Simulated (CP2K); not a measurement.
# NEXAFS of acetaldehyde from linear-response TDDFT

Wanted: line positions and strengths at the O K and C K edges of acetaldehyde.

Method: linear-response TDDFT with core-valence separation, all-electron GAPW, in CP2K 2026.2.

**1. The structure**

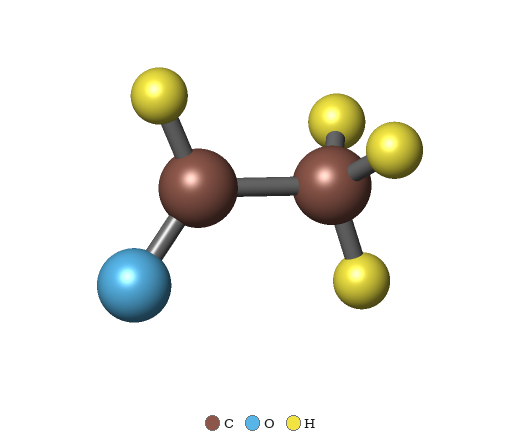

Start, viewed tilted; carbon brown, oxygen blue, hydrogen yellow.

Bond lengths: C1–C2 1.498 Å, C2–O3 1.226 Å, C1–H4 1.092 Å, C1–H5 1.092 Å, C1–H6 1.093 Å, C2–H7 1.103 Å. Angles: C1–C2–O3 123.4°, C1–C2–H7 115.6°, O3–C2–H7 121.0°, C2–C1–H4 109.1°, C2–C1–H5 109.1°, C2–C1–H6 110.1°, H4–C1–H5 109.7°, H4–C1–H6 109.4°, H5–C1–H6 109.4°.

**2. Relaxing the start structure**

The start structure is a rough guess, built from the bonding pattern.

Input file run.inp:

```
&GLOBAL
  PROJECT mol
  RUN_TYPE GEO_OPT
  PRINT_LEVEL LOW
  PREFERRED_DIAG_LIBRARY SCALAPACK
&END GLOBAL
&MOTION
  &GEO_OPT
    OPTIMIZER BFGS
    MAX_ITER 60
    MAX_FORCE 6.0E-4
    MAX_DR 6.0E-3
    RMS_DR 3.0E-3
  &END GEO_OPT
&END MOTION
&FORCE_EVAL
  &DFT
    BASIS_SET_FILE_NAME BASIS_MOLOPT_UZH
    POTENTIAL_FILE_NAME POTENTIAL_UZH
    CHARGE 0
    &MGRID
      CUTOFF 320
      REL_CUTOFF 40
    &END MGRID
    &SCF
      EPS_SCF 1.0E-6
      MAX_SCF 60
    &END SCF
    &XC
      &XC_FUNCTIONAL PBE
      &END XC_FUNCTIONAL
    &END XC
  &END DFT
  &SUBSYS
    &CELL
      ABC 10 10 10
      PERIODIC XYZ
    &END CELL
    &TOPOLOGY
      &CENTER_COORDINATES
      &END CENTER_COORDINATES
    &END TOPOLOGY
    &COORD
      C    -0.626200   -0.020800   -0.175900
      C     0.814000    0.033000    0.231200
      O     1.603400   -0.887400    0.046800
      H    -0.827900    0.786300   -0.884000
      H    -1.253100    0.102200    0.710300
      H    -0.847100   -0.981700   -0.647000
      H     1.136900    0.968400    0.718600
    &END COORD
    &KIND C
      BASIS_SET TZV2P-MOLOPT-PBE-GTH-q4
      POTENTIAL GTH-PBE-q4
    &END KIND
    &KIND O
      BASIS_SET TZV2P-MOLOPT-PBE-GTH-q6
      POTENTIAL GTH-PBE-q6
    &END KIND
    &KIND H
      BASIS_SET TZV2P-MOLOPT-PBE-GTH-q1
      POTENTIAL GTH-PBE-q1
    &END KIND
  &END SUBSYS
&END FORCE_EVAL
```

Launch:

```bash
OMP_NUM_THREADS=2 cp2k.psmp -i run.inp -o run.out
```

Numbers of over 12 decimals in the logs are rounded to 6 here.

The log of the run:

```text
 [... set-up and first SCF ...]
    14 DIIS/Diag.  0.12E-05    0.4     0.00000064       -29.7657698580 -5.24E-12
  *** SCF run converged in    14 steps ***
  Electronic density on regular grids:        -18.0000001139       -0.0000001139
  Core density on regular grids:               17.9999999989       -0.0000000011
  Total charge density on r-space grids:       -0.0000001150
  Total charge density g-space grids:          -0.0000001150
  Overlap energy of the core charge distribution:               1.4408e-06
[...]
Total charge density on r-space grids:       -0.0000001019
  Total charge density g-space grids:          -0.0000001019
  Overlap energy of the core charge distribution:               1.25332e-06
  Self energy of the core charge distribution:                -73.830313
  Core Hamiltonian energy:                                     22.106791
  Hartree energy:                                              30.326165
  Exchange-correlation energy:                                 -8.369043
  Total energy:                                               -29.766399
 ENERGY| Total FORCE_EVAL ( QS ) energy [hartree]            -29.766399
```

Run time: 29 s. Hardware: 2 threads of Arm Neoverse V1, shared host; peak memory 0.58 GiB.

The optimisation converged. Bond lengths (Å): C1–C2 1.502, C2–O3 1.221, C–H 1.095 to 1.120.

**3. O K edge, PBEh(45%), aug-cc-pVTZ**

One atom of each bonding pattern is excited: O3 (bonded to C).

Input file run.inp:

```
&GLOBAL
  PROJECT mol
  RUN_TYPE ENERGY
  PRINT_LEVEL LOW
  PREFERRED_DIAG_LIBRARY SCALAPACK
&END GLOBAL
&FORCE_EVAL
  &DFT
    BASIS_SET_FILE_NAME EMSL_BASIS_SETS
    POTENTIAL_FILE_NAME POTENTIAL
    AUTO_BASIS RI_XAS MEDIUM
    CHARGE 0
    &MGRID
      CUTOFF 300
      REL_CUTOFF 50
      NGRIDS 5
    &END MGRID
    &QS
      METHOD GAPW
    &END QS
    &POISSON
      PERIODIC NONE
      PSOLVER WAVELET
    &END POISSON
    &SCF
      SCF_GUESS ATOMIC
      EPS_SCF 1.0E-07
      MAX_SCF 60
    &END SCF
    &XC
      &XC_FUNCTIONAL
        &HYB_GGA_XC_PBEH
          _BETA 0.45
        &END HYB_GGA_XC_PBEH
      &END XC_FUNCTIONAL
      &HF
        FRACTION 0.45
        &MEMORY
          MAX_MEMORY 3000
        &END MEMORY
      &END HF
    &END XC
    &XAS_TDP
      &DONOR_STATES
        DEFINE_EXCITED BY_INDEX
        ATOM_LIST 3
        STATE_TYPES 1s
        N_SEARCH 3
        LOCALIZE
      &END DONOR_STATES
      TAMM_DANCOFF T
      N_EXCITED 30
      GRID O 150 200
      &KERNEL
        RI_REGION 3
        &XC_FUNCTIONAL
          &HYB_GGA_XC_PBEH
            _BETA 0.45
          &END HYB_GGA_XC_PBEH
        &END XC_FUNCTIONAL
        &EXACT_EXCHANGE
          FRACTION 0.45
        &END EXACT_EXCHANGE
      &END KERNEL
    &END XAS_TDP
    &LOCALIZE
    &END LOCALIZE
  &END DFT
  &SUBSYS
    &CELL
      ABC 11 11 11
      PERIODIC NONE
    &END CELL
    &TOPOLOGY
      &CENTER_COORDINATES
      &END CENTER_COORDINATES
    &END TOPOLOGY
    &COORD
      C    -0.624165   -0.033161   -0.181071
      C     0.820344    0.019586    0.228484
      O     1.623480   -0.883918    0.054982
      H    -0.843383    0.797210   -0.870572
      H    -1.263311    0.121831    0.702362
      H    -0.860974   -0.991532   -0.655322
      H     1.148008    0.969984    0.721136
    &END COORD
    &KIND C
      BASIS_SET aug-cc-pVTZ
      POTENTIAL ALL
    &END KIND
    &KIND O
      BASIS_SET aug-cc-pVTZ
      POTENTIAL ALL
    &END KIND
    &KIND H
      BASIS_SET aug-cc-pVTZ
      POTENTIAL ALL
    &END KIND
  &END SUBSYS
&END FORCE_EVAL
```

The log of the run:

```text
[banner, memory and clock lines left out]
 [... set-up lines ...]
 [... banner ...]
 TOTAL NUMBERS AND MAXIMUM NUMBERS
  Total number of            - Atomic kinds:                                   3
                             - Atoms:                                          7
                             - Shell sets:                                    75
                             - Shells:                                        78
                             - Primitive Cartesian functions:                110
                             - Cartesian basis functions:                    265
                             - Spherical basis functions:                    230
  Maximum angular momentum of the orbital basis functions:                     3
 SCF PARAMETERS         Density guess:                                    ATOMIC
                        max_scf:                                              60
                        max_scf_history:                                       0
                        max_diis:                                              4
                        eps_scf:                                        1.00E-07
                        eps_scf_history:                                0.00E+00
                        eps_diis:                                       1.00E-01
                        eps_eigval:                                     1.00E-05
                        level_shift [a.u.]:                             0.000000
                        Mixing method:                           DIRECT_P_MIXING
                        No outer SCF
 Extrapolation method: initial_guess
 Number of electrons:                                                         24
 Number of occupied orbitals:                                                 12
 Number of molecular orbitals:                                                12
 Number of orbital functions:                                                230
 Number of independent orbital functions:                                    230
 SCF WAVEFUNCTION OPTIMIZATION
  Step     Update method      Time    Convergence         Total energy    Change
     1 P_Mix/Diag. 0.40E+00   20.3     0.28066197      -154.2009042755 -1.54E+02
     2 P_Mix/Diag. 0.40E+00    3.0     0.17293352      -153.9036799950  2.97E-01
     3 P_Mix/Diag. 0.40E+00    2.9     0.10757017      -153.7898953750  1.14E-01
     4 P_Mix/Diag. 0.40E+00    2.9     0.07003281      -153.7463220193  4.36E-02
     5 DIIS/Diag.  0.61E-02    2.9     0.04879167      -153.7293742640  1.69E-02
     6 DIIS/Diag.  0.79E-02    2.9     0.00784485      -153.7175178982  1.19E-02
     7 DIIS/Diag.  0.23E-01    2.9     0.01116785      -153.7166617865  8.56E-04
     8 DIIS/Diag.  0.13E-02    2.9     0.00111911      -153.7176311575 -9.69E-04
     9 DIIS/Diag.  0.51E-03    2.9     0.00025770      -153.7176354876 -4.33E-06
    10 DIIS/Diag.  0.15E-03    2.9     0.00003200      -153.7176359606 -4.73E-07
    11 DIIS/Diag.  0.98E-04    2.9     0.00001201      -153.7176359663 -5.69E-09
    12 DIIS/Diag.  0.26E-04    2.9     0.00000482      -153.7176359697 -3.46E-09
    13 DIIS/Diag.  0.94E-05    2.9     0.00000245      -153.7176359702 -4.21E-10
    14 DIIS/Diag.  0.16E-05    2.9     0.00000047      -153.7176359703 -9.58E-11
    15 DIIS/Diag.  0.20E-05    2.9     0.00000028      -153.7176359703 -5.97E-13
    16 DIIS/Diag.  0.66E-06    2.9     0.00000008      -153.7176359703 -8.81E-13
  *** SCF run converged in    16 steps ***
  Electronic density on regular grids:        -18.4324568808        5.5675431192
  Core density on regular grids:               24.0000000000       -0.0000000000
  Hard and soft densities (Lebedev):         -144.1010379170     -138.5334951657
  Total Rho_soft + Rho1_hard - Rho1_soft      -23.9999996321
  Total charge density (r-space):               0.0000003679
  Total Rho_soft + Rho0_soft (g-space):         0.0000002708
  Overlap energy of the core charge distribution:               4.0158e-06
  Self energy of the core charge distribution:               -136.777509
  Core Hamiltonian energy:                                    -19.220611
  Hartree energy:                                              46.424224
  Exchange-correlation energy:                                 -5.068130
  Hartree-Fock Exchange energy:                                -8.979769
  GAPW| Exc from hard and soft atomic rho1:                    -6.659164
  GAPW| local Eh = 1 center integrals:                        -23.436681
  Total energy:                                              -153.717636
  !===========================================================================!
  !                              XAS TDP                                      !
  !    Starting TDDFPT driven X-rays absorption spectroscopy calculations     !
  !===========================================================================!
  # Create and initialize the XAS_TDP environment
 LOCALIZE| The spread relative to a set of orbitals is computed
 LOCALIZE| Orbitals to be localized: Those with index between          1 and        3
 LOCALIZE| Spread defined by the Berry phase operator
 LOCALIZE| Optimal unitary transformation generated by Jacobi algorithm
  XAS_TDP| Reference calculation: Restricted Closed-Shell Kohn-Sham
  XAS_TDP| Tamm-Dancoff Approximation (TDA): On
  XAS_TDP| Transition Dipole Representation: VELOCITY
  XAS_TDP| EPS_PGF_XAS: 1.0E-05 (= EPS_PGF_ORB)
  XAS_TDP| EPS_FILTER: 1.0E-10
  XAS_TDP| Radial Grid(s) Info: Kind,  na,  nr
                                   O, 150, 200
  XAS_TDP| RI Region's Radius:  3.00 Ang
  XAS_TDP| XC Kernel Functional(s) used for the kernel:
 [... set-up lines ...]
  XAS_TDP| Exact Exchange Kernel: Yes
  EXACT_EXCHANGE| Scale: 0.450
  EXACT_EXCHANGE| Potential : Coulomb
  EXACT_EXCHANGE| EPS_SCREENING: 1.0E-08
  XAS_TDP| Overlap matrix occupation:  1.00
  # Localizing core orbitals for better identification
    Spread Functional     sum_in -w_i ln(|z_in|^2)    sum_in w_i(1-|z_in|^2)
                          sum_in w_i(1-|z_in|^2)/n
    Initial Spread (Berry) :                 0.2507737814        0.2504342643
                                             0.0834780881
    Localization by iterative Jacobi rotation
    Localization  for spin   1 converged in      1 iterations
    Spread Functional     sum_in -w_i ln(|z_in|^2)    sum_in w_i(1-|z_in|^2)
                          sum_in w_i(1-|z_in|^2)/n
    Total Spread (Berry) :                   0.2506902523        0.2503509858
                                             0.0834503286
  # Diagonalize localized MOs wrt the KS matrix in the subspace of each excited
    atom for better donor state identification.
  # Assign the relevant subset of the    3  lowest energy MOs to excited atoms
                    Associated    Associated        Distance to   MO spread (Ang^2)
  Spin  MO index    atom index     atom kind    MO center (Ang)   -w_i ln(|z_ij|^2)
     1         1             3             O          1.521E-04           1.499E-02
  # Integrating the xc kernel on the atomic grids ...
      Excited atom, natoms in RI_REGION:
                 3                    5
  # Computing the RI 3-center Coulomb integrals ...
  # Computing the RI 3-center Exchange integrals for batch    1(/   1) of 1 atoms of kind: O
  # Start of calculations for donor state of type 1s for atom   3 of kind O
    The following localized MO(s) have been associated with the donor state(s)
    based on the overlap with the components of a minimal STO basis:
                                             Spin   MO index     overlap(sum)
                                                1          1          1.00047
    The next best overlap for spin 1 is 0.00000 for MO with index    1
    Mulliken population analysis retricted to the associated MO(s) yields:
                                                  Spin  MO index     charge
                                                     1         1      1.001
    Calculations done:
    First singlet XAS excitation energy (eV):                526.005426
  !===========================================================================!
  !     End of TDDFPT driven X-rays absorption spectroscopy calculations      !
  !===========================================================================!
 ENERGY| Total FORCE_EVAL ( QS ) energy [hartree]           -153.717636
```

The job ended after 72 s (2 threads; peak memory 2.7 GiB).

230 basis functions. The leading line of an atom is its first one with 35 % of the strongest within 2.5 eV of its lowest line over the strength cut. The first lines with a strength over 0.0015, states within 0.01 eV together:

```tsv
atom	energy (eV)	states	strength, one atom
O3 (bonded to C)	526.00	1	0.0481
	532.64	1	0.0040
	533.57	1	0.0019
	534.53	1	0.0057
	534.82	1	0.0021
	535.33	1	0.0031
	535.65	1	0.0032
```

On this uncorrected scale the thresholds (GW2X ionisation energy less its shift, from the run below) lie at O3 532.8 eV; lines above them are discretised continuum.

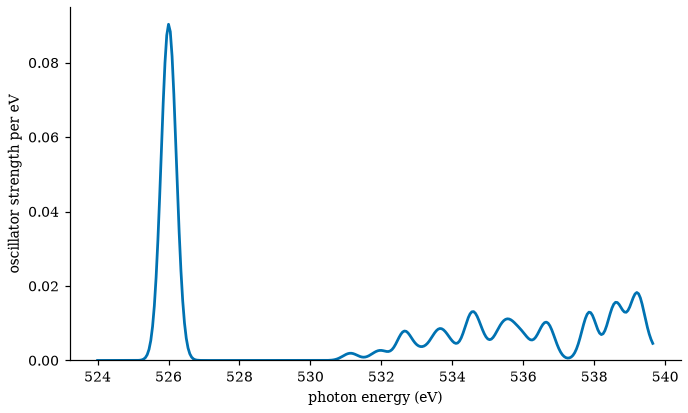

The O K spectrum of all atoms, Gaussian full width 0.5 eV.

**4. GW2X correction, O K edge**

Changed: GW2X switched on. The orbitals of the earlier run with this functional and basis are copied in, so most of the SCF is skipped.

Changes to run.inp since step 3:

```diff
@@ -25,3 +25,3 @@
     &SCF
-      SCF_GUESS ATOMIC
+      SCF_GUESS RESTART
       EPS_SCF 1.0E-07
@@ -64,2 +64,4 @@
       &END KERNEL
+      &GW2X
+      &END GW2X
     &END XAS_TDP
```

The log of the run:

```text
 [... SCF ...]
 Total energy:                                              -153.717636
 [...]
  # Start of calculations for donor state of type 1s for atom   3 of kind O
    The following localized MO(s) have been associated with the donor state(s)
    based on the overlap with the components of a minimal STO basis:
                                             Spin   MO index     overlap(sum)
                                                1          1          1.00047
    The next best overlap for spin 1 is 0.00000 for MO with index    1
    Mulliken population analysis retricted to the associated MO(s) yields:
                                                  Spin  MO index     charge
                                                     1         1      1.001
    - GW2X correction for donor MO with spin  1 and MO index    1:
                             iteration                convergence (eV)
                                     1                       17.356828
                                     2                        5.694376
                                     3                        0.228838
                                     4                        0.000251
      Final GW2X shift for this donor MO (eV):   3.226726
    Calculations done:
    First singlet XAS excitation energy (eV):                529.232168
    Ionization potentials for XPS (GW2X):                    536.011625
  !===========================================================================!
  !     End of TDDFPT driven X-rays absorption spectroscopy calculations      !
  !===========================================================================!
 ENERGY| Total FORCE_EVAL ( QS ) energy [hartree]           -152.965616
```

The job ended after 31 s (2 threads; peak memory 3 GiB; 56 s of CPU time).

The closing ENERGY line (-152.966 Ha) differs from the SCF total energy (-153.718 Ha); it is printed after the GW2X step and isn't used here.

Against PBEh(45%) in aug-cc-pVTZ, the leading line moves by +3.23 eV, to 529.23 eV.

```tsv
atom	GW2X shift (eV)	core ionisation energy (eV)	leading line (eV)	term value (eV)
O3	3.23	536.01	529.23	6.78
```

**5. C K edge, PBEh(45%), aug-cc-pVTZ**

One atom of each bonding pattern is excited: C1 (bonded to C and 3 H) and C2 (bonded to C, O and H).

Changes to run.inp since step 4:

```diff
@@ -45,4 +45,4 @@
         DEFINE_EXCITED BY_INDEX
-        ATOM_LIST 3
-        STATE_TYPES 1s
+        ATOM_LIST 1 2
+        STATE_TYPES 1s 1s
         N_SEARCH 3
@@ -52,3 +52,3 @@
       N_EXCITED 30
-      GRID O 150 200
+      GRID C 150 200
       &KERNEL
@@ -64,4 +64,2 @@
       &END KERNEL
-      &GW2X
-      &END GW2X
     &END XAS_TDP
```

The log of the run:

```text
 [... SCF ...]
 Total energy:                                              -153.717636
 [...]
  # Start of calculations for donor state of type 1s for atom   1 of kind C
    The following localized MO(s) have been associated with the donor state(s)
    based on the overlap with the components of a minimal STO basis:
                                             Spin   MO index     overlap(sum)
                                                1          3          1.00094
[...]
Mulliken population analysis retricted to the associated MO(s) yields:
                                                  Spin  MO index     charge
                                                     1         2      1.009
    Calculations done:
    First singlet XAS excitation energy (eV):                281.329585
  !===========================================================================!
  !     End of TDDFPT driven X-rays absorption spectroscopy calculations      !
  !===========================================================================!
 ENERGY| Total FORCE_EVAL ( QS ) energy [hartree]           -153.717636
```

Run time: 35 s. Hardware: 2 threads; peak memory 2.8 GiB; 64 s of CPU time.

230 basis functions. The leading line of an atom is its first one with 35 % of the strongest within 2.5 eV of its lowest line over the strength cut. The first lines with a strength over 0.0015, states within 0.01 eV together:

```tsv
atom	energy (eV)	states	strength, one atom
C1 (bonded to C and 3 H)	283.68	1	0.0091
	284.45	1	0.0265
	284.57	1	0.0149
	285.09	1	0.0101
	285.58	1	0.0031
	285.95	1	0.0028
	286.14	1	0.0065
C2 (bonded to C, O and H)	281.33	1	0.0721
	286.20	1	0.0150
	287.06	1	0.0025
	287.72	1	0.0022
	288.42	1	0.0073
	288.79	2	0.0123
	289.40	1	0.0017
```

On this uncorrected scale the thresholds (GW2X ionisation energy less its shift, from the run below) lie at C1 286.1 and C2 288.5 eV; lines above them are discretised continuum.

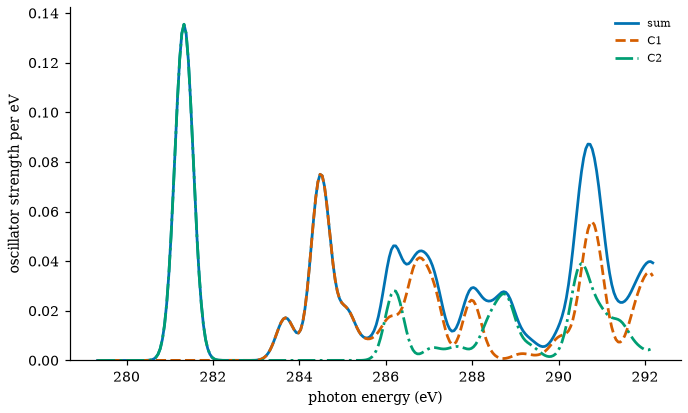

The C K spectrum of all atoms, Gaussian full width 0.5 eV.

**6. GW2X correction, C K edge**

Changed: GW2X switched on. The orbitals of the earlier run with this functional and basis are copied in, so most of the SCF is skipped.

Changes to run.inp since step 5:

```diff
@@ -64,2 +64,4 @@
       &END KERNEL
+      &GW2X
+      &END GW2X
     &END XAS_TDP
```

The log of the run:

```text
 [... SCF ...]
 Total energy:                                              -153.717636
 [...]
  # Start of calculations for donor state of type 1s for atom   1 of kind C
    The following localized MO(s) have been associated with the donor state(s)
    based on the overlap with the components of a minimal STO basis:
                                             Spin   MO index     overlap(sum)
                                                1          3          1.00094
[...]
3                        0.009472
      Final GW2X shift for this donor MO (eV):   5.646120
    Calculations done:
    First singlet XAS excitation energy (eV):                286.975704
    Ionization potentials for XPS (GW2X):                    294.117452
  !===========================================================================!
  !     End of TDDFPT driven X-rays absorption spectroscopy calculations      !
  !===========================================================================!
 ENERGY| Total FORCE_EVAL ( QS ) energy [hartree]           -152.965616
```

The job ended after 39 s (2 threads; peak memory 3.1 GiB).

The closing ENERGY line (-152.966 Ha) differs from the SCF total energy (-153.718 Ha); it is printed after the GW2X step and isn't used here.

Against PBEh(45%) in aug-cc-pVTZ, the leading lines move by +5.27 eV (C1, to 289.72) and +5.65 eV (C2, to 286.98).

```tsv
atom	GW2X shift (eV)	core ionisation energy (eV)	leading line (eV)	term value (eV)
C1	5.27	291.37	289.72	1.65
C2	5.65	294.12	286.98	7.14
```

(Part 1 of 2 ends here.)

[Banner, clock and machine lines of the logs are left out without a mark of their own.]

[Logs are printed without paths, hosts, clocks, repeated set-up lines and the standing remarks that a program may print on its own settings, such as how far it seeks lower states.]

[Hosts, paths, dates, database ids (printed as entryN), source tags and the programs' standing remarks are cut or masked in the printed files.]
